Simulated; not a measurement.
# AlClF2: molecular dynamics, part 2 of 2

The plan is to follow the molecule's vibrations and see whether its bonds hold. The start is relaxed first. Runs: 250 steps of 1 fs at constant energy (fourth-order Milne integrator), with velocities drawn for 3000 K; 250 steps of 2 fs at constant energy, with velocities drawn for 300 K.

RKS PBE0/def2-SVP. The steps go on from the part before.

## 7. Snapshots as a file

Positions (Å) and forces (eV/Å):

```xyz
4
time_fs=31.0 T=486 dE=0.6498
Al   -0.041   -0.170   -0.078   -3.456    0.367    4.546
Cl    0.074    0.047    2.092   -0.399   -0.488   -1.360
F     1.378    0.070   -0.601    4.674    0.371   -2.490
F    -1.457    0.084   -0.815   -0.819   -0.251   -0.697
4
time_fs=62.0 T=2544 dE=0.1177
Al   -0.050   -0.039    0.034   -1.133    0.295   -1.172
Cl    0.066    0.009    2.066   -0.279   -0.065    0.728
F     1.441    0.023   -0.657   -0.024   -0.089   -0.440
F    -1.493    0.016   -0.869    1.436   -0.141    0.884
4
time_fs=94.0 T=753 dE=0.5807
Al    0.021    0.170    0.087   -0.588   -1.932   -3.266
Cl   -0.008   -0.024    2.152    0.052    0.320   -0.241
F     1.455   -0.085   -0.893   -2.074    0.750    1.663
F    -1.468   -0.112   -0.869    2.609    0.862    1.844
4
time_fs=125.0 T=2082 dE=0.2373
Al    0.093   -0.009    0.122   -0.605    0.012   -3.695
Cl   -0.076    0.016    2.089    0.202    0.017    2.114
F     1.372    0.014   -0.966   -0.359   -0.021    1.023
F    -1.362   -0.030   -0.728    0.763   -0.008    0.557
4
time_fs=156.0 T=489 dE=0.6492
Al    0.048   -0.130   -0.101    2.446    0.587    4.733
Cl   -0.070    0.053    2.176    0.394   -0.411   -2.438
F     1.458    0.079   -0.880    0.520   -0.203   -0.432
F    -1.397    0.006   -0.660   -3.360    0.028   -1.862
4
time_fs=188.0 T=2108 dE=0.2306
Al   -0.044    0.002    0.011    2.789    0.068    1.396
Cl    0.030    0.018    2.027   -0.094    0.025    1.246
F     1.421    0.019   -0.696    0.515    0.021   -0.672
F    -1.414   -0.055   -0.725   -3.209   -0.114   -1.970
4
time_fs=219.0 T=546 dE=0.6343
Al   -0.109    0.129    0.040    1.287   -1.571   -2.116
Cl    0.099    0.002    2.134   -0.449    0.277   -0.693
F     1.511   -0.054   -0.715   -3.120    0.600    1.091
F    -1.541   -0.132   -0.948    2.282    0.695    1.718
4
time_fs=250.0 T=1237 dE=0.4556
Al   -0.070   -0.064    0.158    0.858    0.349   -6.047
Cl    0.064    0.042    2.077   -0.002    0.068    3.507
F     1.359    0.034   -0.808   -1.453   -0.245    1.320
F    -1.378   -0.021   -0.915    0.597   -0.172    1.221
```

On run 1: The temperature starts at 3000 K and averages 1487 K in the second half, where it ranges from 235 to 2370 K. About half is expected from a start at a minimum: kinetic energy passes into potential energy until both shares match. The total energy strays from its start by at most 0.06 meV/atom, under 0.1 % of the mean kinetic energy, which is good for a step of 1 fs. The bonds all hold.

## 8. Run 2

250 steps of 2 fs at constant energy, with velocities drawn for 300 K, starting from the last frame of an earlier run, with new velocities.

The input, input.yaml:

```yaml
crystal:
  periodic: [false, false, false]
  atoms:
    - { symbol: Al, position_ang: [-0.070367, -0.064025, 0.157773] }
    - { symbol: Cl, position_ang: [0.064115, 0.041739, 2.076842] }
    - { symbol: F, position_ang: [1.35872, 0.033582, -0.808108] }
    - { symbol: F, position_ang: [-1.37842, -0.020537, -0.914603] }
basis:
  gaussian: { orbitals: def2-SVP }
hamiltonian:
  xc: pbe0
md:
  timestep: 2.0
  n_steps: 250
  ensemble: nve
  temperature: 300.0
  initial_velocities: maxwell_boltzmann
  seed: 718146
```

Run with:

```sh
$ dft run input.yaml --threads 1 --pin off --max-ram 2048MiB --backend cpu --events-out ev --progress --plain --runs-dir out
```

Standard output (excerpt; [...] marks lines left out):

```text
Warning: RAYON_NUM_THREADS=1 ignored (pool sized by the plan → 1); use --threads N
[...]
Functional definition: PBE0
[...]
606 factors; integrals over basis functions are off by at most 4.3e-4 eV
[...]
mean field -24535.90705946 eV, -901.6779534000 hartree, gradient 1.3e-5 eV, S^2 0.000000; 0 other end points of the search recorded, 0 dependent functions left out
[...]
reference -24535.90708592 eV, -901.6779543724 hartree; 24, 24 occupied and 40, 40 virtual orbitals, 606 factors
md step     0: t =     0.00 fs  T =   300.0 K  F+E_penalty+E_count = -24535.90705946 eV  E_kin = 0.077556 eV  conserved = -24535.82950346 eV  (24 SCF iters)
[...]
md step    18: t =    36.00 fs  T =   601.9 K  F+E_penalty+E_count = -24535.98752048 eV  E_kin = 0.155602 eV  conserved = -24535.83191809 eV  (29 SCF iters)
[...]
md step    36: t =    72.00 fs  T =   975.1 K  F+E_penalty+E_count = -24536.08664355 eV  E_kin = 0.252078 eV  conserved = -24535.83456521 eV  (28 SCF iters)
[...]
md step    54: t =   108.00 fs  T =  1616.5 K  F+E_penalty+E_count = -24536.25342651 eV  E_kin = 0.417906 eV  conserved = -24535.83552091 eV  (28 SCF iters)
[...]
md step    72: t =   144.00 fs  T =   879.2 K  F+E_penalty+E_count = -24536.06269946 eV  E_kin = 0.227300 eV  conserved = -24535.83539972 eV  (28 SCF iters)
md step    73: t =   146.00 fs  T =  1075.9 K  F+E_penalty+E_count = -24536.11445039 eV  E_kin = 0.278138 eV  conserved = -24535.83631273 eV  (28 SCF iters)
md step    74: t =   148.00 fs  T =  1131.8 K  F+E_penalty+E_count = -24536.12881467 eV  E_kin = 0.292602 eV  conserved = -24535.83621256 eV  (28 SCF iters)
```

## 9. The output, continued: dynamics from the last frame of an earlier run

Output, continued (excerpt; [...] marks lines left out):

```text
md step    75: t =   150.00 fs  T =  1041.3 K  F+E_penalty+E_count = -24536.10449819 eV  E_kin = 0.269185 eV  conserved = -24535.83531336 eV  (28 SCF iters)
[...]
md step    99: t =   198.00 fs  T =   464.5 K  F+E_penalty+E_count = -24535.95085330 eV  E_kin = 0.120086 eV  conserved = -24535.83076774 eV  (29 SCF iters)
[...]
md step   123: t =   246.00 fs  T =  1453.4 K  F+E_penalty+E_count = -24536.21033651 eV  E_kin = 0.375721 eV  conserved = -24535.83461581 eV  (28 SCF iters)
[...]
md step   147: t =   294.00 fs  T =  1133.9 K  F+E_penalty+E_count = -24536.12595145 eV  E_kin = 0.293136 eV  conserved = -24535.83281538 eV  (28 SCF iters)
[...]
md step   169: t =   338.00 fs  T =   123.8 K  F+E_penalty+E_count = -24535.86150294 eV  E_kin = 0.032013 eV  conserved = -24535.82948971 eV  (29 SCF iters)
md step   170: t =   340.00 fs  T =   223.1 K  F+E_penalty+E_count = -24535.88795643 eV  E_kin = 0.057673 eV  conserved = -24535.83028300 eV  (23 SCF iters)
```

## 10. The log goes on: dynamics from the last frame of an earlier run

The log, continued (excerpt; [...] marks lines left out):

```text
md step   171: t =   342.00 fs  T =   539.4 K  F+E_penalty+E_count = -24535.97276892 eV  E_kin = 0.139453 eV  conserved = -24535.83331563 eV  (29 SCF iters)
[...]
md step   191: t =   382.00 fs  T =  1258.4 K  F+E_penalty+E_count = -24536.15939373 eV  E_kin = 0.325316 eV  conserved = -24535.83407757 eV  (28 SCF iters)
[...]
md step   211: t =   422.00 fs  T =  1024.6 K  F+E_penalty+E_count = -24536.09960152 eV  E_kin = 0.264890 eV  conserved = -24535.83471142 eV  (28 SCF iters)
[...]
md step   231: t =   462.00 fs  T =   938.1 K  F+E_penalty+E_count = -24536.07573175 eV  E_kin = 0.242521 eV  conserved = -24535.83321078 eV  (28 SCF iters)
[...]
md step   249: t =   498.00 fs  T =   945.4 K  F+E_penalty+E_count = -24536.07658867 eV  E_kin = 0.244413 eV  conserved = -24535.83217546 eV  (28 SCF iters)
[...]
md step   250: t =   500.00 fs  T =  1212.0 K  F+E_penalty+E_count = -24536.14802378 eV  E_kin = 0.313322 eV  conserved = -24535.83470129 eV  (24 SCF iters)
Total energy: -24536.14805045 eV, -901.6868096554 hartree
Atom 0 at    -0.061389    -0.014736    -0.038114 Å, force    -0.562082     0.049161     2.872251 eV/Å
Atom 1 at     0.072795     0.017943     2.075422 Å, force    -0.394509    -0.037488    -0.630660 eV/Å
Atom 2 at     1.414575     0.028235    -0.616755 Å, force     2.005900     0.031033    -1.468629 eV/Å
Atom 3 at    -1.463222    -0.040788    -0.825108 Å, force    -1.049309    -0.042705    -0.772962 eV/Å
Dipole moment:    -0.078838    -0.021280    -0.160099 e Å
```

It took 6.1 min on 1 thread of Arm Neoverse V2, shared host; peak memory 0.11 GiB.

## 11. The trajectory

The trajectory, every 18 steps (energies from step 0):

| time (fs) | T (K) | potential energy change (meV/atom) | total energy change (meV/atom) |
| --- | --- | --- | --- |
| 0.0 | 300 | 0.0 | 0.00 |
| 36.0 | 602 | -20.1 | -0.60 |
| 72.0 | 975 | -44.9 | -1.27 |
| 108.0 | 1617 | -86.6 | -1.50 |
| 144.0 | 879 | -38.9 | -1.47 |
| 180.0 | 1169 | -56.7 | -0.58 |
| 216.0 | 457 | -10.6 | -0.49 |
| 252.0 | 1586 | -84.9 | -1.78 |
| 288.0 | 1313 | -67.1 | -1.63 |
| 324.0 | 984 | -45.3 | -1.07 |
| 360.0 | 808 | -33.4 | -0.59 |
| 396.0 | 573 | -18.2 | -0.61 |
| 432.0 | 1092 | -52.0 | -0.80 |
| 468.0 | 1504 | -79.6 | -1.73 |
| 500.0 | 1212 | -60.2 | -1.30 |

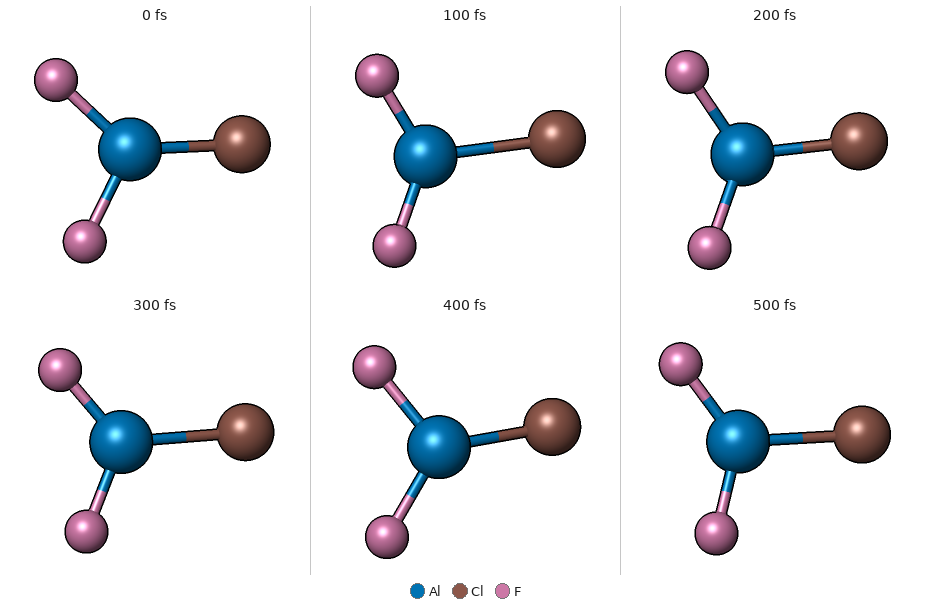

Six frames of the run, seen from a chosen angle. Sticks join atoms within a bonding distance in each frame.

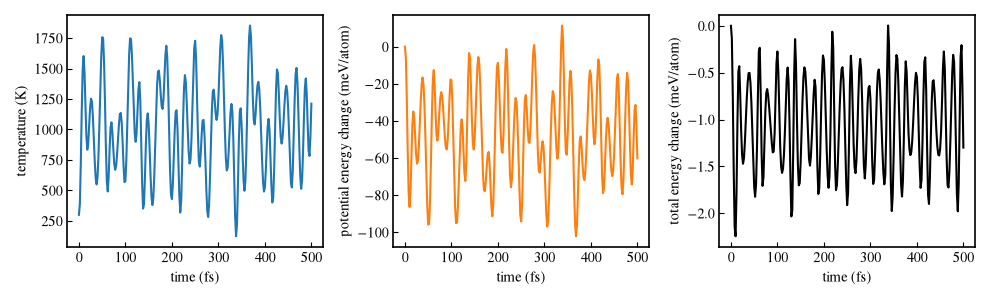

Traces against time; each panel has its own scale.

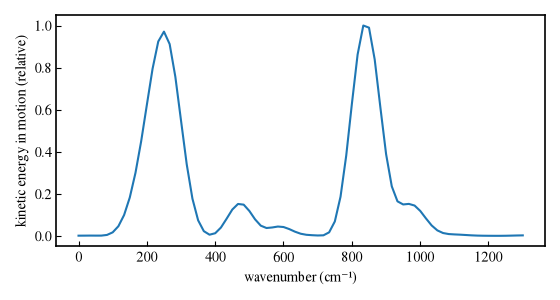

Power spectrum of the mass-weighted velocities; a run of 500 fs resolves no finer than about 130 cm⁻¹.

Maxima of the velocity power spectrum (cm⁻¹, relative height; resolution about 130 cm⁻¹): 250 (97), 470 (15), 830 (100), 970 (15).

## 12. Positions and forces

Extended XYZ, with forces in eV/Å:

```xyz
4
time_fs=62.0 T=491 dE=-0.0504
Al    0.048    0.057    0.008    1.704    0.021    2.255
Cl   -0.050    0.018    2.023    0.311    0.139    1.331
F     1.395   -0.046   -0.820    1.986    0.026   -1.292
F    -1.370   -0.069   -0.591   -4.002   -0.186   -2.293
4
time_fs=124.0 T=971 dE=-0.1759
Al   -0.028   -0.081    0.127   -0.408    0.539   -4.465
Cl    0.044    0.048    2.095   -0.050   -0.015    2.068
F     1.373    0.024   -0.823   -0.927   -0.257    0.915
F    -1.417    0.002   -0.890    1.385   -0.268    1.481
4
time_fs=188.0 T=1687 dE=-0.3657
Al   -0.022    0.087    0.018   -1.291   -0.647    0.130
Cl    0.046    0.019    2.070   -0.137    0.192    0.353
F     1.413   -0.059   -0.716    0.801    0.146   -0.729
F    -1.467   -0.100   -0.795    0.626    0.309    0.245
4
time_fs=250.0 T=1728 dE=-0.3767
Al    0.081   -0.070    0.036   -1.256    0.431    0.023
Cl   -0.060    0.051    2.109    0.342   -0.128   -0.216
F     1.417    0.033   -0.912    0.217   -0.135    0.088
F    -1.420   -0.029   -0.698    0.698   -0.169    0.105
4
time_fs=312.0 T=1265 dE=-0.2535
Al   -0.065    0.049    0.063    0.584   -0.609   -2.227
Cl    0.058    0.027    2.117   -0.242    0.102    0.128
F     1.453   -0.002   -0.753   -1.846    0.187    0.849
F    -1.469   -0.118   -0.909    1.505    0.320    1.251
4
time_fs=376.0 T=1080 dE=-0.2031
Al   -0.007   -0.042   -0.053    2.040    0.291    3.704
Cl   -0.009    0.038    2.124    0.022   -0.119   -1.562
F     1.446    0.054   -0.771    0.531   -0.045   -0.551
F    -1.419   -0.065   -0.740   -2.593   -0.127   -1.591
4
time_fs=438.0 T=933 dE=-0.1665
Al    0.048    0.017    0.092    0.455   -0.211   -3.031
Cl   -0.057    0.011    2.146    0.218    0.042    0.092
F     1.452    0.023   -0.972   -2.081    0.041    2.001
F    -1.415   -0.069   -0.786    1.408    0.128    0.938
4
time_fs=500.0 T=1212 dE=-0.2410
Al   -0.061   -0.015   -0.038   -0.562    0.049    2.872
Cl    0.073    0.018    2.075   -0.395   -0.037   -0.631
F     1.415    0.028   -0.617    2.006    0.031   -1.469
F    -1.463   -0.041   -0.825   -1.049   -0.043   -0.773
```

Reading of run 2. The temperature starts at 300 K and averages 1008 K in the second half, where it ranges from 124 to 1853 K; the start was no minimum (force components up to 6.0 eV/Å), and the potential energy that it sheds (47 meV/atom) turns into motion, which in so few atoms is no thermal temperature. The total energy strays from its start by at most 2.25 meV/atom, 3.4 % of the mean kinetic energy, fair for a step of 2 fs. The bonds all hold.

## 13. Results

What follows sums up all 2 parts.

| quantity | value |
| --- | --- |
| relaxation of the start | 5 moves, 0.270 eV lower |
| run 1: length | 250 steps of 1 fs |
| run 1: temperature, first and last step | 3000 and 1237 K |
| run 1: temperature, second half | mean 1487 K, from 235 to 2370 K |
| run 1: potential energy, second half | +98 meV/atom from this run's first step |
| run 1: largest change of the total energy | 0.06 meV/atom |
| run 1: bonds formed or broken | 0 |
| run 2: length | 250 steps of 2 fs |
| run 2: temperature, first and last step | 300 and 1212 K |
| run 2: temperature, second half | mean 1008 K, from 124 to 1853 K |
| run 2: potential energy, second half | -47 meV/atom from this run's first step |
| run 2: largest change of the total energy | 2.25 meV/atom |
| run 2: bonds formed or broken | 0 |

**Reading.** Mean temperatures of the second halves: 1487 K, 1008 K. No bond formed or broke in any run. 500 fs on 4 atoms is far too short and small for converged averages.
